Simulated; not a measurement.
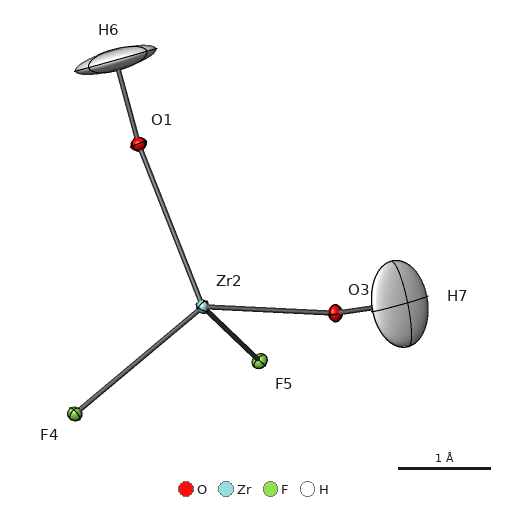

Displacement ellipsoids at the 50 % level, from the internal vibrations of the free molecule (harmonic, no overall translation or rotation; no half-axis is drawn under 0.075 Å). Charge 0, singlet. Vibrations computed with RKS PBE0-D4/def2-TZVP, core potentials on Zr. Temperature: 100 K.

### Which atom moves most?

H6, H7, with U_eq = 0.0614 Å².

### Does H6 move more along its bond or across it?

Across it: the root-mean-square amplitude is 0.074 Å along the bond and up to 0.306 Å across, since bending and torsion are softer than stretching.

List U_eq and the three principal root-mean-square amplitudes for each kind of atom.

| atom | U_eq (Å²) | rms amplitudes (Å) |
| --- | --- | --- |
| O1, O3 | 0.0030 | 0.040, 0.060, 0.061 |
| Zr2 | 0.00031 | 0.017, 0.017, 0.018 |
| F4, F5 | 0.0026 | 0.039, 0.054, 0.057 |
| H6, H7 | 0.0614 | 0.074, 0.292, 0.306 |

A run of the PBE0-D4/def2-TZVP vibrational analysis behind this (7 atoms in its input) took 71 s of wall time on 4 threads of Arm Neoverse V1. The host was shared, so the time is rough. The program was a development build.
